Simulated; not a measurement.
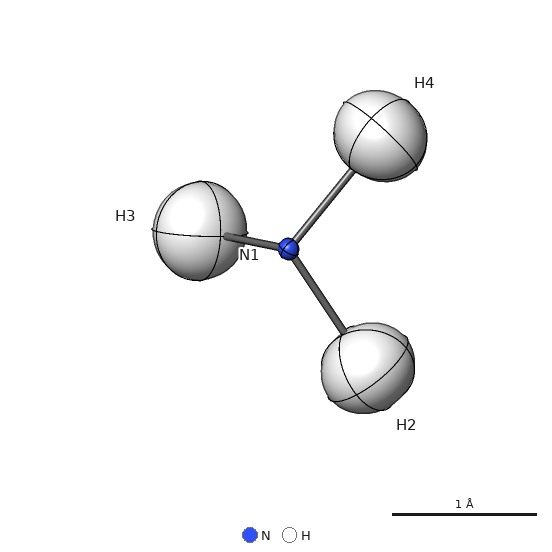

Displacement ellipsoids at the 50 % level, enlarged 3 times, from the internal vibrations of the free molecule (harmonic, no overall translation or rotation; no half-axis is drawn under 0.075 Å). Vibrations computed with RKS PBE0-D4/def2-TZVP. Temperature: 200 K.

List U_eq and the three principal root-mean-square amplitudes for each kind of atom.

```tsv
atom	U_eq (Å²)	rms amplitudes (Å)
N1	0.00011	0.008, 0.008, 0.014
H2, H3, H4	0.0051	0.066, 0.073, 0.074
```

The PBE0-D4/def2-TZVP vibrational analysis behind this (4 atoms in its input) needed 2 s of wall time on 2 threads of Arm Neoverse V2. The host was shared, so the time is rough. The program was a development build.
